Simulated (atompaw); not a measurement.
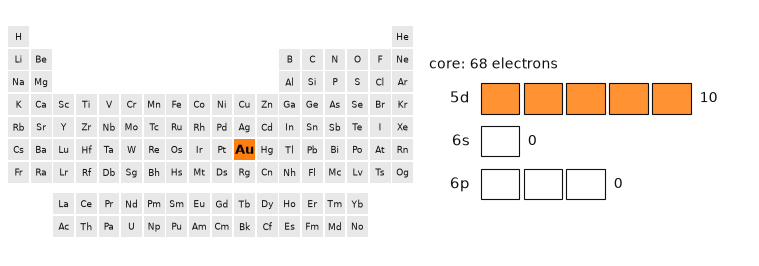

*Left, the place of gold in the periodic table; right, the valence shells of the reference configuration: a box for each of the 2l + 1 orbitals, shaded by the share of the shell that is filled, with the electron count at the right.*

## Pseudopotential generation, with input and output: Au

Gold (Au, Z = 79), core [Xe] 4f14, reference valence 5d10 6s0 6p0 (an ion of charge +1), valence charge 11. Computed at this level: PAW (atompaw) potential, PBE, scalar-relativistic, made with atompaw 4.2.0.5.

### Input file
```
Au 79
GGA-PBE scalarrelativistic loggrid 2001 logderivrange -3 5 201
6 6 5 4 0 0
6 0 0
6 1 0
0 0 0
c
c
c
c
c
v
c
c
c
c
v
c
c
v
c
2
2.85 1.78 2.85 1.70
y
-0.55
n
y
1.2
n
y
2.7
n
custom rrkj gramschmidtortho sinc
bessel
2.85
2.85
2.85
2.85
1.60
1.60
```

The lines that ask for output files, and the closing END, are left off the end of the input.

Hardware: 1 CPU thread, shared host.

Run as:
```bash
atompaw < Au.input > Au.log
```

### Log
```
 Completed calculations for Au (AE)

 Exchange-correlation type: GGA, Perdew-Burke-Ernzerhof

 Radial integration grid is logarithmic
 r0 =   8.6915222E-05 h =   6.8663025E-03   n =      2001 rmax =   8.0000000E+01

 Scalar relativistic calculation

 AEatom converged in  33 iterations
   nz     =  79.00
   delta  =       4.319972459619E-15

 All Electron Orbital energies:
  n  l      occupancy      energy
  1  0      2.0000000E+00 -5.9384772E+03
  2  0      2.0000000E+00 -1.0482642E+03
  3  0      2.0000000E+00 -2.4789069E+02
  4  0      2.0000000E+00 -5.4291855E+01
  5  0      2.0000000E+00 -8.5903974E+00
  6  0      0.0000000E+00 -9.7100421E-01
  2  1      6.0000000E+00 -9.0615498E+02
  3  1      6.0000000E+00 -2.0668043E+02
  4  1      6.0000000E+00 -4.0782022E+01
  5  1      6.0000000E+00 -5.0231885E+00
  6  1      0.0000000E+00 -4.9327173E-01
  3  2      1.0000000E+01 -1.6270694E+02
  4  2      1.0000000E+01 -2.4574652E+01
  5  2      1.0000000E+01 -1.1266061E+00
  4  3      1.4000000E+01 -6.5841326E+00

 Total energy
   Total                    :   -38023.05073966706550

 ---
 Completed calculations for Au (SC)

 Exchange-correlation type: GGA, Perdew-Burke-Ernzerhof

 Radial integration grid is logarithmic
 r0 =   8.6915222E-05 h =   6.8663025E-03   n =      2001 rmax =   8.0000000E+01

 Scalar relativistic calculation

 SCatom converged in   4 iterations
   nz     =  79.00
   delta  =       5.673511463226E-17

 Valence Electron Orbital energies:
  n  l      occupancy      energy
   6  0      0.0000000E+00 -9.7100421E-01
   6  1      0.0000000E+00 -4.9327173E-01
   5  2      1.0000000E+01 -1.1266061E+00

 Total energy
   Total                    :   -38023.05073962744791
   Valence                  :     -774.19715512346033

 PAW parameters:
       lmax =            2
         rc =    2.8629158324224671
        irc =         1516
   rc_shape =    1.7825543299253981
    rc_vloc =    2.8629158324224671
    rc_core =    1.7106056455130134
   Vloc: truncated form - Vps(r)=A.sin(qr)/r for r<rc
   Projector type: RRKJ pseudization + Gram-Schmidt ortho.
   Sinc^2 compensation charge shape zeroed at   1.7826E+00

 Number of basis functions     6
 No.   n  nodes  l      Energy         Cp coeff         Occ
  1    6    5    0   -0.9710042E+00  0.1000000E+01  0.0000000E+00
  2  999    6    0   -0.5500000E+00  0.1567350E-01  0.0000000E+00
  3    6    4    1   -0.4932717E+00  0.1000000E+01  0.0000000E+00
  4  999    5    1    0.1200000E+01  0.1410123E+00  0.0000000E+00
  5    5    2    2   -0.1126606E+01  0.1000000E+01  0.1000000E+02
  6  999    3    2    0.2700000E+01  0.3322830E+00  0.0000000E+00

 Eigenvalues of overlap operator (in the basis of projectors):
    1        5.55837256E-02
    2        2.09072435E-01
    3        4.11253606E-01
    4        5.31113418E-01
    5        1.81334407E+00
    6        2.58279732E+00

 Orbital leakage outside PAW augmentation regions
   orb  is_core?  %out_of_sphere
   1 0    T           0.00
   2 0    T           0.00
   3 0    T           0.00
   4 0    T          -0.00
   5 0    T           0.00
   6 0    F          35.62
   2 1    T          -0.00
   3 1    T           0.00
   4 1    T           0.00
   5 1    T           0.06
   6 1    F          69.91
   3 2    T           0.00
   4 2    T           0.00
   5 2    F           5.07
   4 3    T           0.00

 Summary of PAW energies
   Total valence energy     :   -774.19715830255382
   Smooth energy            :    104.61052124561678
   One center               :   -878.80767954817065
   Smooth kinetic           :     50.18149696345635
   Vloc energy              :     37.02895402963659
   Smooth exch-corr         :    -17.48088072649304
   One-center xc            :   -706.68485171174905
```

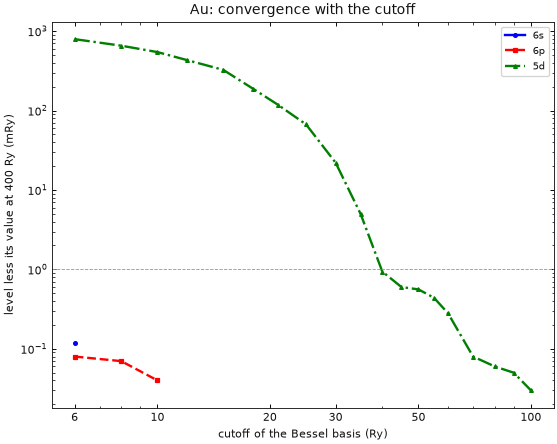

*The pseudo-atom Hamiltonian at the reference potential is diagonalised in spherical Bessel functions (20 bohr box) up to the cutoff. Curves: distance of each valence level from its value at 400 Ry.*

- Cutoffs from which each level stays within 1 mRy: 6s: 6 Ry or less; 6p: 6 Ry or less; 5d: 40 Ry.
- Cutoffs for 10 and 1 mRy in the occupation-weighted sum of levels: 40 Ry and 70 Ry, on the ladder of cutoffs that was run.

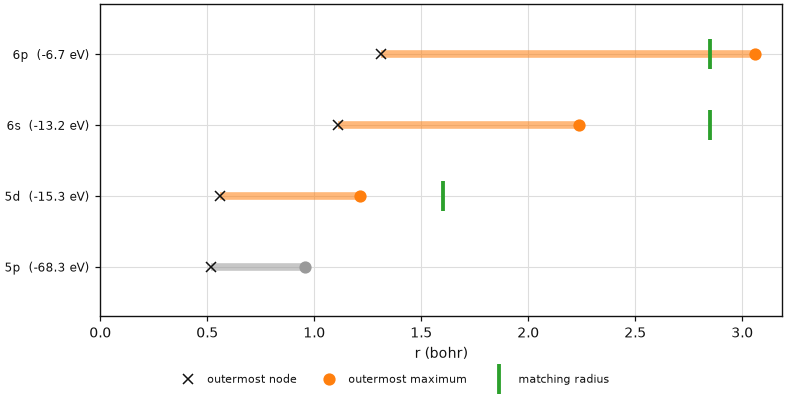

*Outer shells of the all-electron reference atom: each bar runs from the outermost node (or the nucleus) to the outermost maximum of u(r); the tick is the radius chosen for the pseudo-wave. Shells without a tick have no pseudo-wave of their own. Levels, nodes and maxima are from ld1.x, scalar-relativistic.*

- Radii against the shells: 5d: 1.60 bohr, outside the maximum; 6s: 2.85 bohr, outside the maximum; 6p: 2.85 bohr, between node and maximum.

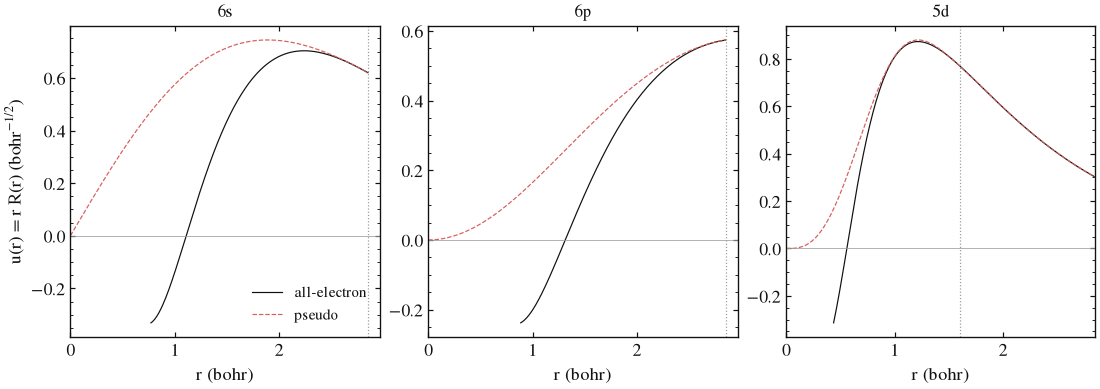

*Pseudo-waves (dashed) against the all-electron radial functions (solid). Dotted lines mark the matching radii. The innermost oscillations of some all-electron curves aren't drawn.*

Pseudo-waves: 6s has no node; 6p has no node; 5d has no node.

### Key numbers

- outcome: generated
- cutoffs needed: 40 Ry and 70 Ry (the cutoffs, on a coarse ladder, from which the occupation-weighted sum of valence levels, in a spherical-Bessel basis at the reference potential, stays within 10 and 1 mRy of its value at 400 Ry); ghost states and empty shells don't enter this sum
- ghost test: no ghost state below the valence levels in the s, p, d, f channels (spherical-Bessel basis up to 400 Ry, 20 bohr box)
- lowest eigenvalue of the overlap operator S in a Bessel basis (separate test): 0.36 (s channel)
- overlap eigenvalues printed by atompaw (projector basis): 0.0556, 0.209, 0.411, 0.531, 1.81, 2.58
- share of each valence orbital outside the PAW sphere: 6s 36 %, 6p 70 %, 5d 5 %
- range over which the phases arctan(r u′/u) at the test radius agree within 0.05 rad (a looser test near the poles than one of phase shifts): s: up to about 2.1 Ry; p: up to about 3.8 Ry; d: over the whole range computed
- valence energy, all-electron and PAW: −774.1972 and −774.1972 Ry
- wall time: 11 s
